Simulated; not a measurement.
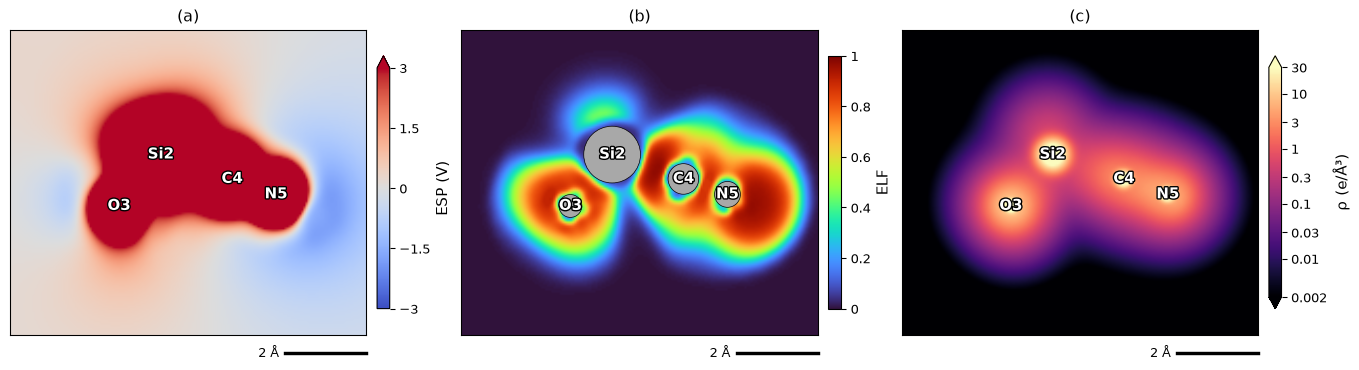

Figure 1: H···CH3NOSi (doublet). (a) molecular electrostatic potential; (b) electron localisation function; (c) total electron density on the plane of atoms O3, Si2 and C4. Grey discs cover the atomic cores in the ELF map.

The reactant side of a reaction path; geometry: PBE0-D4/def2-TZVP.

All numbers below come from UKS PBE0-D4/def2-TZVPP.

```xyz
8

H    -0.1313   -1.9972   -2.2328
Si    0.4893    0.5667    0.2074
O     0.9779   -0.8668    0.8146
C    -1.3329    0.5232   -0.1498
N    -2.4678    0.4962   -0.3458
H     0.6766    1.6969    1.1449
H     1.1968    0.7700   -1.0687
H     0.5913   -1.1889    1.6302
```

### What do the fields say about this system?

- Atoms in the plane: Si, O, C and N.
- C–N (1.15 Å): ρ is about 3.8 e/Å³ halfway; the ELF peaks at about 0.85 between the atoms (a short, multiple covalent bond).
- Si–O (1.63 Å): ρ is about 1.2 e/Å³ halfway; the ELF peaks at about 0.85 between the atoms (a polar covalent bond).
- C–Si (1.86 Å): the density is about 0.93 e/Å³ at the midpoint; the ELF peaks at about 1 between the atoms, as expected for a covalent bond.
- The ELF also peaks beside N5 and O3, away from the bonds: non-bonding electrons, paired or unpaired.
- Outside the dense part of the complex the potential is most negative (−1.8 V) near N5.

Time and hardware: the PBE0-D4/def2-TZVPP run behind this (8 atoms in its input) took 3 s of wall time on 4 threads of Arm Neoverse V1. Command: `dft run in.yaml --threads 4 --pin off --events-out ev --progress --plain --max-ram 9574MiB`. The host was shared, so the time is rough. The program was a development build.
